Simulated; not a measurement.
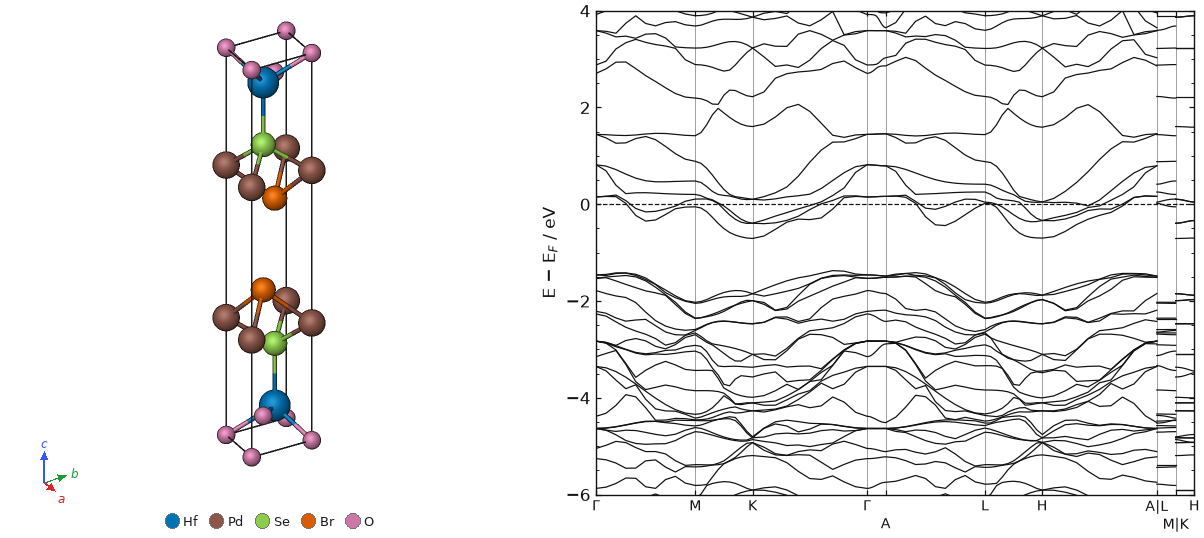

Band structure, beside the structure. Energies are counted from the Fermi level.

Calculation on Hf2Pd2Se2O3Br2, space group P-3m1, 11 atoms in the cell; a = 3.726 Å, c = 17.009 Å (hexagonal axes).

Level of theory: PBE, built-in PAW, no spin polarisation, no spin-orbit coupling, 8×8×2 k mesh, 420 eV cutoff, Fermi-Dirac smearing of 0.05 eV.

Does this material conduct, going by its bands?

Answer. A metal: bands cross the Fermi level along this path.

Spin-orbit coupling is left out, which matters for Hf and Se. The cell was built by a generator and needn't be a form met in nature. Bands are joined in order of energy, so crossings between the computed points show as kinks or gaps.

The PBE band structure behind this (11 atoms in its input) took 24 s (wall time) on 8 threads of Arm Neoverse V1, with a peak memory of 1.8 GiB. The host was shared with other jobs. The program was a development build.
